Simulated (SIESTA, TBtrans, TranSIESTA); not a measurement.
# Green-function transport: 2 layers of MgO(001) between V(100) leads

How does 2 layers of MgO(001) between V(100) leads carry current as the voltage rises? The current runs along the third cell vector; the first and last atoms are layers of the leads.

Main program and level: SIESTA 5.4.2, TranSIESTA 5.4.2 and TBtrans 5.4.2; PBEsol, numerical atomic orbitals (SZP), PseudoDojo norm-conserving files converted to PSML; Green functions with half-infinite leads, in the first sound run; inputs show where later runs differ.

**1. Starting point**

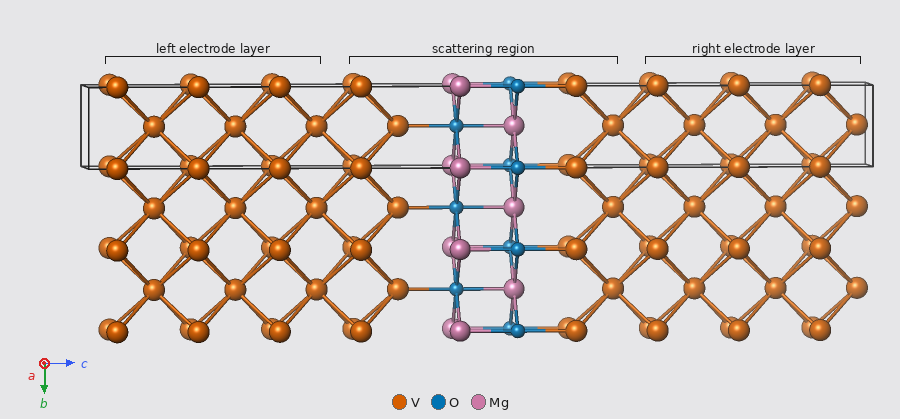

The cell as given, from the side, with the c axis across the page (vanadium orange, oxygen blue, magnesium pink). 1×3×1 cells are drawn. Some periodic images of atoms are drawn too.

The cell holds 20 atoms: 16 V, 2 O and 2 Mg. Cell: a = 2.990 Å, b = 2.990 Å, c = 28.845 Å, α = 90.0°, β = 90.0°, γ = 90.0°. Regions: left electrode layer, 6 atoms (6 V); scattering region, 8 atoms (4 V, 2 O and 2 Mg); right electrode layer, 6 atoms (6 V). The structure's axis is c.

Structure file:

```xyz
20
Lattice="2.9900 0.0000 0.0000 0.0000 2.9900 0.0000 0.0000 0.0000 28.8450" Properties=species:S:1:pos:R:3 pbc="T T T"
V     0.0000    0.0000    0.7475
V     1.4950    1.4950    2.2425
V     0.0000    0.0000    3.7375
V     1.4950    1.4950    5.2325
V     0.0000    0.0000    6.7275
V     1.4950    1.4950    8.2225
V     0.0000    0.0000    9.7175
V     1.4950    1.4950   11.2125
O     1.4950    1.4950   13.3625
Mg    0.0000    0.0000   13.3625
O     0.0000    0.0000   15.4825
Mg    1.4950    1.4950   15.4825
V     0.0000    0.0000   17.6325
V     1.4950    1.4950   19.1275
V     0.0000    0.0000   20.6225
V     1.4950    1.4950   22.1175
V     0.0000    0.0000   23.6125
V     1.4950    1.4950   25.1075
V     0.0000    0.0000   26.6025
V     1.4950    1.4950   28.0975
```

**2. Bulk run of the lead**

The half-infinite leads enter through self-energies, which come from the Hamiltonian of one bulk principal layer. This run also gives the lead's Fermi level, to which the junction is matched.

File ELEC.fdf:

```
SystemLabel ELEC
NumberOfAtoms 6
NumberOfSpecies 3
%block ChemicalSpeciesLabel
  1 23 V
  2 8 O
  3 12 Mg
%endblock ChemicalSpeciesLabel
LatticeConstant 1.0 Ang
%block LatticeVectors
  2.990000 0.000000 0.000000
  0.000000 2.990000 0.000000
  0.000000 0.000000 8.970000
%endblock LatticeVectors
AtomicCoordinatesFormat Ang
%block AtomicCoordinatesAndAtomicSpecies
  0.000000 0.000000 0.747500 1
  1.495000 1.495000 2.242500 1
  0.000000 0.000000 3.737500 1
  1.495000 1.495000 5.232500 1
  0.000000 0.000000 6.727500 1
  1.495000 1.495000 8.222500 1
%endblock AtomicCoordinatesAndAtomicSpecies
XC.Functional GGA
XC.Authors PBEsol
PAO.BasisSize SZP
PAO.EnergyShift 0.01 Ry
PAO.SplitNorm 0.15
Mesh.Cutoff 300 Ry
ElectronicTemperature 300 K
Spin non-polarized
MaxSCFIterations 200
SCF.MustConverge true
SCF.DM.Tolerance 0.0001
SCF.H.Tolerance 0.001 eV
SCF.Mixer.Method Pulay
SCF.Mixer.Weight 0.05
SCF.Mixer.History 10
WriteMullikenPop 1
%block kgrid.MonkhorstPack
  10 0 0 0.0
  0 10 0 0.0
  0 0 12 0.0
%endblock kgrid.MonkhorstPack
Diag.ParallelOverK true
TS.HS.Save true
TS.DE.Save true
```

Started as:

```bash
$ OMP_NUM_THREADS=1 mpirun -n 4 siesta ELEC.fdf > main.lead.out
```

What it wrote:

```text
[set-up: chosen lines alone; mixer, timer, moment and ruler lines and repeats of a warning are left out throughout]
                           *  WELCOME TO SIESTA  *
reinit: Reading from file ELEC.fdf
reinit: System Label: ELEC
Semicore shell(s) with  8 electrons included in the valence for V
Semicore shell(s) with  8 electrons included in the valence for Mg
%block PAO.Basis                 # Define Basis set
# WARNING: This information might be incomplete!
V                     5                    # Species label, number of l-shells
 n=3   0   1                         # n, l, Nzeta
   2.705
   1.000
 n=4   0   1                         # n, l, Nzeta
   7.312
   1.000
 n=3   1   1                         # n, l, Nzeta
   3.021
   1.000
 n=4   1   1                         # n, l, Nzeta
   7.312
   1.000
 n=3   2   1                         # n, l, Nzeta
   4.839
   1.000
O                     2                    # Species label, number of l-shells
 n=2   0   1                         # n, l, Nzeta
   3.540
   1.000
 n=2   1   1 P   1                   # n, l, Nzeta, Polarization, NzetaPol
   4.291
   1.000
Mg                    4                    # Species label, number of l-shells
 n=2   0   1                         # n, l, Nzeta
   2.336
   1.000
 n=3   0   1                         # n, l, Nzeta
   7.124
   1.000
 n=2   1   1                         # n, l, Nzeta
   2.599
   1.000
 n=3   1   1                         # n, l, Nzeta
   7.124
   1.000
%endblock PAO.Basis
siesta: System type = bulk
initatomlists: Number of atoms, orbitals, and projectors:      6    78   108
redata: Spin configuration                          = none
redata: Mesh Cutoff                                 =   300.0000 Ry
redata: Max. number of SCF Iter                     =      200
Total number of electrons:    78.000000
siesta: k-grid: Number of k-points = 660
Attempting to read DM from file... Failed...
InitMesh: MESH = 32 x 32 x 96 = 98304
InitMesh: Mesh cutoff (required, used) =   300.000   316.563 Ry
[...]
iscf     Eharris(eV)        E_KS(eV)     FreeEng(eV)     dDmax    Ef(eV) dHmax(eV)
   scf:    1   -11962.420274   -12025.766340   -12025.784282  1.613470 -5.139499  5.412218
   scf:    2   -12027.419933   -12026.604365   -12026.623004  0.028443 -5.267957  4.872440
   scf:    3   -12031.894597   -12030.132029   -12030.155232  0.217247 -6.444089  0.038947
   scf:    4   -12030.131997   -12030.132033   -12030.155287  0.001022 -6.449637  0.018538
   scf:    5   -12030.134693   -12030.133422   -12030.156310  0.005170 -6.443659  0.007594
   scf:    6   -12030.133376   -12030.133402   -12030.156315  0.000323 -6.445753  0.001898
   scf:    7   -12030.133447   -12030.133426   -12030.156316  0.000187 -6.445173  0.002771
   scf:    8   -12030.133426   -12030.133426   -12030.156316  0.000004 -6.445201  0.002696
mix: Pulay -- inversion failed, > SVD [rank/size] 3 / 7
   scf:    9   -12030.133409   -12030.133418   -12030.156317  0.000108 -6.445909  0.000200
   scf:   10   -12030.133418   -12030.133418   -12030.156317  0.000004 -6.445899  0.000165
SCF Convergence by DM+H criterion
max |DM_out - DM_in|         :     0.0000035269
max |H_out - H_in|      (eV) :     0.0001645356
SCF cycle converged after 10 iterations
[...]
siesta: E_KS(eV) =           -12030.1334
[...]
Max    0.000000    constrained
[...]
siesta: Final energy (eV):
siesta:  Band Struct. =   -2645.704388
siesta:       Kinetic =    5022.303030
siesta:       Hartree =    2361.841728
siesta:         Edftu =       0.000000
siesta:       Eso     =       0.000000
siesta:    Ext. field =       0.000000
siesta:         Exch. =   -1730.017926
siesta:         Corr. =    -126.567456
siesta:     Bulk bias =       0.000000
siesta:   Exch.-corr. =   -1856.585382
siesta:  Ion-electron =  -10506.123749
siesta:       Ion-ion =   -7051.569046
siesta:       Ekinion =       0.000000
siesta: D3 dispersion =       0.000000
siesta:         Total =  -12030.133418
siesta:         Fermi =      -6.445899
[...]
WARNING: BASIS_ENTHALPY and BASIS_HARRIS_ENTHALPY files are deprecated. They will be removed in future releases.
[...]
Mulliken Atomic Populations:
Atom #   charge [q] valence [e]  Species
     1    -0.000000   13.000000  V
     2    -0.000000   13.000000  V
     3    -0.000000   13.000000  V
     4     0.000000   13.000000  V
     5     0.000000   13.000000  V
     6     0.000000   13.000000  V
--------------------
 Total     0.000000
[...]
Job completed
Job completed
```

Run time: 16 s. Hardware: 4 MPI ranks of Arm Neoverse V1, shared host; peak memory 0.72 GiB.

Numbers from this step:

- free energy: -12030.1563 eV
- Fermi energy: -6.446 eV
- orbitals: 78
- largest coupling past the next principal layer: 0 eV

SIESTA lists orbital radii in bohr. The longest on the lead's atoms, 7.31 bohr, is 3.87 Å, so two such orbitals overlap up to 7.74 Å; the nearest atoms of layers two apart are 10.68 Å apart. The projectors of the pseudopotentials let the Hamiltonian reach a little farther than the overlap.

A principal layer may touch only the next one. The stored Hamiltonian has no element past the next layer.

(Part 1 of 5 ends here.)

[Logs are printed without paths, hosts, clocks, repeated set-up lines and the standing remarks that a program may print on its own settings, such as how far it seeks lower states.]

[Hosts, paths, dates, database ids (printed as entryN), source tags and the programs' standing remarks are cut or masked in the printed files.]

[The hand estimate by Mott's formula is printed only where it lies within 25 % of the full integral.]
